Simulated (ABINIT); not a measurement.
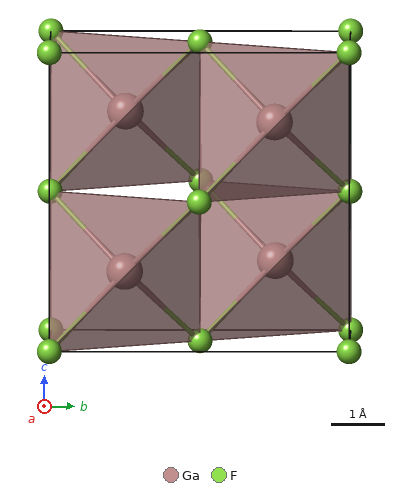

Figure 1. The structure as given in the input (polyhedral view of the cell 4 times as large as that of the calculation, set on its symmetry axes, seen at an oblique angle; polyhedra are completed across the faces of the cell). An atom can appear more than once, as a periodic image.

## Bethe–Salpeter calculation of GaF (part 1 of 2)

GaF (2 atoms in the cell), computed with Kohn-Sham DFT of a periodic cell, LDA, PseudoDojo NC SR LDA v0.4.1 standard, BSE, no spin polarisation (ABINIT 10.8.3).

The structure was built on a prototype by a generator; it need not be a known phase.

The input:
```
ndtset 3

pp_dirpath "./"
pseudos "Ga.upf, F.upf"

acell 7.6065089857 7.6065089857 7.6065089857
rprim
     0.0000000000     0.7071067812     0.7071067812
     0.7071067812     0.0000000000     0.7071067812
     0.7071067812     0.7071067812     0.0000000000
ntypat 2
znucl 31 9
natom 2
typat 1 2
xred
            1/4            1/4            1/4
            0.0            0.0            0.0

ecut 42.0

kptopt 1
ngkpt 5 5 5
nshiftk 1
shiftk 0.11 0.21 0.31
chksymbreak 0
istwfk *1

ixc 7

occopt 1

nstep 80
diemac 6.0
npulayit 2

iomode 3
prteig 0
prtebands 0

nband1 10
tolvrs1 1.0e-12
prtden1 1
prtwf1 0
ngkpt1 5 5 5
nshiftk1 1
shiftk1 0.0 0.0 0.0

iscf2 -2
getden2 1
nband2 18
nbdbuf2 4
tolwfr2 1.0e-12
nstep2 120
prtden2 0

optdriver3 99
getwfk3 2
getden3 1
bs_calctype3 1
mbpt_sciss3 0.5 eV
bs_exchange_term3 1
bs_coulomb_term3 21
mdf_epsinf3 3.87
bs_coupling3 0
bs_algorithm3 2
bs_haydock_niter3 200
bs_haydock_tol3 0.02 0.0
bs_loband3 5
nband3 12
ecutwfn3 25.0
ecuteps3 3.0
bs_freq_mesh3 0.0 12.0 0.05 eV
zcut3 0.15 eV
inclvkb3 2
```

Run as:
```bash
abinit run.abi > log 2>&1
```

Output:
```
.Version 10.8.3 of ABINIT
 DATASET    1 : space group F-4 3 m (#216); Bravais cF (face-center cubic)
================================================================================
 Values of the parameters that define the memory need for DATASET  1.
     intxc =       0    ionmov =       0      iscf =       7    lmnmax =       6
     lnmax =       6     mgfft =      48  mpssoang =       3    mqgrid =    3001
     natom =       2  nloc_mem =       1    nspden =       1   nspinor =       1
    nsppol =       1      nsym =      24    n1xccc =    2501    ntypat =       2
    occopt =       1   xclevel =       1
       mpw =        4079          nfft =      110592          nkpt =          10
================================================================================
================================================================================

 DATASET    2 : space group F-4 3 m (#216); Bravais cF (face-center cubic)
================================================================================
 Values of the parameters that define the memory need for DATASET  2.
     intxc =       0    ionmov =       0      iscf =      -2    lmnmax =       6
     lnmax =       6     mgfft =      48  mpssoang =       3    mqgrid =    3001
     natom =       2  nloc_mem =       1    nspden =       1   nspinor =       1
    nsppol =       1      nsym =      24    n1xccc =    2501    ntypat =       2
    occopt =       1   xclevel =       1
       mpw =        4062          nfft =      110592          nkpt =         125
================================================================================
================================================================================

 DATASET    3 : space group F-4 3 m (#216); Bravais cF (face-center cubic)
================================================================================
 Values of the parameters that define the memory need for DATASET  3.
     intxc =       0    ionmov =       0      iscf =       7    lmnmax =       6
     lnmax =       6     mgfft =      36  mpssoang =       3    mqgrid =    3001
     natom =       2  nloc_mem =       1    nspden =       1   nspinor =       1
    nsppol =       1      nsym =      24    n1xccc =    2501    ntypat =       2
    occopt =       1   xclevel =       1
       mpw =        1875          nfft =       46656          nkpt =         125
================================================================================
================================================================================

--------------------------------------------------------------------------------
------------- Echo of variables that govern the present computation ------------
--------------------------------------------------------------------------------
 -outvars: echo values of preprocessed input variables --------
            acell      7.6065089857E+00  7.6065089857E+00  7.6065089857E+00 Bohr
              amu      6.97230000E+01  1.89984032E+01
  bs_coulomb_term1         11
  bs_coulomb_term2         11
  bs_coulomb_term3         21
     bs_freq_mesh1     0.00000000E+00  0.00000000E+00  3.67493222E-04 Hartree
     bs_freq_mesh2     0.00000000E+00  0.00000000E+00  3.67493222E-04 Hartree
     bs_freq_mesh3     0.00000000E+00  4.40991866E-01  1.83746611E-03 Hartree
 bs_haydock_niter1        100
 bs_haydock_niter2        100
 bs_haydock_niter3        200
        bs_loband1          0
        bs_loband2          0
        bs_loband3          5
      chksymbreak           0
           diemac      6.00000000E+00
             ecut1     4.20000000E+01 Hartree
             ecut2     4.20000000E+01 Hartree
             ecut3     2.50000000E+01 Hartree
          ecuteps1     0.00000000E+00 Hartree
          ecuteps2     0.00000000E+00 Hartree
          ecuteps3     3.00000000E+00 Hartree
          ecutwfn1     0.00000000E+00 Hartree
          ecutwfn2     0.00000000E+00 Hartree
          ecutwfn3     2.50000000E+01 Hartree
           getden1          0
           getden2          1
           getden3          1
           getwfk1          0
           getwfk2          0
           getwfk3          2
             iscf1          7
             iscf2         -2
             iscf3          7
              ixc           7
           jdtset        1    2    3
                       outvar_i_n : Printing only first  50 k-points.
         kptrlatt        5    0    0      0    5    0      0    0    5
          kptrlen      3.80325449E+01
       mbpt_sciss1     0.00000000E+00 Hartree
       mbpt_sciss2     0.00000000E+00 Hartree
       mbpt_sciss3     1.83746611E-02 Hartree
       mdf_epsinf1     0.00000000E+00
       mdf_epsinf2     0.00000000E+00
       mdf_epsinf3     3.87000000E+00
            natom           2
            nband1         10
            nband2         18
            nband3         12
           nbdbuf1          0
           nbdbuf2          4
           nbdbuf3          0
           ndtset           3
            ngfft1         48      48      48
            ngfft2         48      48      48
            ngfft3         36      36      36
             nkpt1         10
             nkpt2        125
             nkpt3        125
         npulayit           2
           npweps1          0
           npweps2          0
           npweps3         65
            nstep1         80
            nstep2        120
            nstep3         80
             nsym          24
           ntypat           2
        optdriver1          0
        optdriver2          0
        optdriver3         99
           prtden1          1
           prtden2          0
           prtden3          1
        prtebands           0
           prteig           0
            prtwf1          0
            prtwf2          1
            prtwf3          1
            rprim      0.0000000000E+00  7.0710678120E-01  7.0710678120E-01
                       7.0710678120E-01  0.0000000000E+00  7.0710678120E-01
                       7.0710678120E-01  7.0710678120E-01  0.0000000000E+00
           shiftk1     0.00000000E+00  0.00000000E+00  0.00000000E+00
           shiftk2     1.10000000E-01  2.10000000E-01  3.10000000E-01
           shiftk3     1.10000000E-01  2.10000000E-01  3.10000000E-01
          spgroup         216
           tolvrs1     1.00000000E-12
           tolvrs2     0.00000000E+00
           tolvrs3     0.00000000E+00
           tolwfr1     0.00000000E+00
           tolwfr2     1.00000000E-12
           tolwfr3     0.00000000E+00
            typat      1  2
                       outvars : Printing only first  50 k-points.
           xangst      1.4231199991E+00  1.4231199991E+00  1.4231199991E+00
                       0.0000000000E+00  0.0000000000E+00  0.0000000000E+00
            xcart      2.6893070425E+00  2.6893070425E+00  2.6893070425E+00
                       0.0000000000E+00  0.0000000000E+00  0.0000000000E+00
             xred      2.5000000000E-01  2.5000000000E-01  2.5000000000E-01
                       0.0000000000E+00  0.0000000000E+00  0.0000000000E+00
             zcut1     3.67493260E-03 Hartree
             zcut2     3.67493260E-03 Hartree
             zcut3     5.51239833E-03 Hartree
            znucl       31.00000    9.00000

================================================================================

 chkinp: Checking input parameters for consistency, jdtset=   1.

 chkinp: Checking input parameters for consistency, jdtset=   2.

 chkinp: Checking input parameters for consistency, jdtset=   3.

================================================================================
== DATASET  1 ==================================================================

--- !DatasetInfo
iteration_state: {dtset: 1, }
dimensions: {natom: 2, nkpt: 10, mband: 10, nsppol: 1, nspinor: 1, nspden: 1, mpw: 4079, }
cutoff_energies: {ecut:  42.0, pawecutdg:  -1.0, }
electrons: {nelect:   2.00000000E+01, charge:   0.00000000E+00, occopt:   1.00000000E+00, tsmear:   1.00000000E-02, }
meta: {optdriver: 0, ionmov: 0, optcell: 0, iscf: 7, paral_kgb: 0, }
...

 Exchange-correlation functional for the present dataset will be:
  LDA: Perdew-Wang 92 LSD fit to Ceperley-Alder data - ixc=7
  J.P.Perdew and Y.Wang, PRB 45, 13244 (1992)

 Real(R)+Recip(G) space primitive vectors, cartesian coordinates (Bohr,Bohr^-1):
 R(1)=  0.0000000  5.3786141  5.3786141  G(1)= -0.0929608  0.0929608  0.0929608
 R(2)=  5.3786141  0.0000000  5.3786141  G(2)=  0.0929608 -0.0929608  0.0929608
 R(3)=  5.3786141  5.3786141  0.0000000  G(3)=  0.0929608  0.0929608 -0.0929608
 Unit cell volume ucvol=  3.1120112E+02 bohr^3
 Angles (23,13,12)=  6.00000000E+01  6.00000000E+01  6.00000000E+01 degrees

 getcut: wavevector=  0.0000  0.0000  0.0000  ngfft=  48  48  48
         ecut(hartree)=     42.000   => boxcut(ratio)=   2.16305

--- Pseudopotential description ------------------------------------------------
- pspini: atom type   1  psp file is ./Ga.upf
  31.00000  13.00000  180309                  znucl, zion, pspdat
12 -1012 2 -1 1858                            pspcod,pspxc,lmax,lloc,mmax
     nproj     2     2     2

- pspini: atom type   2  psp file is ./F.upf
   9.00000   7.00000  201202                  znucl, zion, pspdat
12 -1012 2 -1 824                             pspcod,pspxc,lmax,lloc,mmax
     nproj     2     2     1

   5.90592673E+02                                ecore*ucvol(ha*bohr**3)
--------------------------------------------------------------------------------

================================================================================

--- !BeginCycle
iteration_state: {dtset: 1, }
solver: {iscf: 7, nstep: 80, nline: 4, wfoptalg: 0, }
tolerances: {tolvrs: 1.00E-12, }
...

     iter   Etot(hartree)      deltaE(h)  residm     vres2
 ETOT  1  -93.944215706627    -9.394E+01 4.415E-01 1.820E+04
 ETOT  2  -92.819100874063     1.125E+00 7.054E-02 6.362E+04
 ETOT  3  -99.919907765883    -7.101E+00 5.555E-01 5.564E+03
 ETOT  4  -100.66182565611    -7.419E-01 4.853E-02 2.550E+03
 ETOT  5  -100.02503541948     6.368E-01 1.851E-02 5.697E+03
 ETOT  6  -100.12729751893    -1.023E-01 8.221E-03 5.061E+03
 ETOT  7  -100.82364460204    -6.963E-01 2.889E-02 1.253E+03
 ETOT  8  -100.89443610537    -7.079E-02 3.040E-03 4.748E+02
 ETOT  9  -100.93847198249    -4.404E-02 1.063E-03 4.639E+01
 ETOT 10  -100.94339099480    -4.919E-03 3.295E-04 3.721E+00
 ETOT 11  -100.94391020865    -5.192E-04 1.374E-05 2.133E-02
 ETOT 12  -100.94391371411    -3.505E-06 5.679E-07 1.225E-03
 ETOT 13  -100.94391380136    -8.724E-08 1.254E-08 5.601E-04
 ETOT 14  -100.94391385916    -5.780E-08 4.693E-09 9.459E-05
 ETOT 15  -100.94391387425    -1.509E-08 4.173E-10 3.185E-06
 ETOT 16  -100.94391387453    -2.716E-10 5.425E-11 7.613E-07
 ETOT 17  -100.94391387471    -1.836E-10 3.353E-12 6.977E-09
 ETOT 18  -100.94391387472    -9.180E-12 2.463E-13 7.093E-10
 ETOT 19  -100.94391387471     1.029E-11 1.106E-14 4.852E-11
 ETOT 20  -100.94391387471    -5.201E-12 2.132E-15 1.992E-11
 ETOT 21  -100.94391387471     6.821E-12 1.474E-16 8.041E-13

 At SCF step   21       vres2   =  8.04E-13 < tolvrs=  1.00E-12 =>converged.

 Cartesian components of stress tensor (hartree/bohr^3)
  sigma(1 1)=  1.29497355E-04  sigma(3 2)=  0.00000000E+00
  sigma(2 2)=  1.29497355E-04  sigma(3 1)=  0.00000000E+00
  sigma(3 3)=  1.29497355E-04  sigma(2 1)=  0.00000000E+00

--- !ResultsGS
iteration_state: {dtset: 1, }
comment   : Summary of ground state results
lattice_vectors:
- [  0.0000000,   5.3786141,   5.3786141, ]
- [  5.3786141,   0.0000000,   5.3786141, ]
- [  5.3786141,   5.3786141,   0.0000000, ]
lattice_lengths: [   7.60651,    7.60651,    7.60651, ]
lattice_angles: [ 60.000,  60.000,  60.000, ] # degrees, (23, 13, 12)
lattice_volume:   3.1120112E+02
convergence: {deltae:  6.821E-12, res2:  8.041E-13, residm:  1.474E-16, diffor: null, }
etotal    :  -1.00943914E+02
entropy   :   0.00000000E+00
fermie    :  -1.47175237E-02
cartesian_stress_tensor: # hartree/bohr^3
- [  1.29497355E-04,   0.00000000E+00,   0.00000000E+00, ]
- [  0.00000000E+00,   1.29497355E-04,   0.00000000E+00, ]
- [  0.00000000E+00,   0.00000000E+00,   1.29497355E-04, ]
pressure_GPa:  -3.8099E+00
xred      :
- [  2.5000E-01,   2.5000E-01,   2.5000E-01, Ga]
- [  0.0000E+00,   0.0000E+00,   0.0000E+00,  F]
cartesian_forces: # hartree/bohr
- [ -0.00000000E+00,  -0.00000000E+00,  -0.00000000E+00, ]
- [ -0.00000000E+00,  -0.00000000E+00,  -0.00000000E+00, ]
force_length_stats: {min:   0.00000000E+00, max:   0.00000000E+00, mean:   0.00000000E+00, }
...

 Integrated electronic density in atomic spheres:
 ------------------------------------------------
 Atom  Sphere_radius  Integrated_density
    1        2.00000         10.73332670
    2        2.00000          6.93430978
================================================================================

 ----iterations are completed or convergence reached----
```

Timing: the ABINIT run behind this (2 atoms in its input) took 4 min (wall time) on one thread of Intel Xeon 6975P-C (Granite Rapids). The host was shared with other jobs.
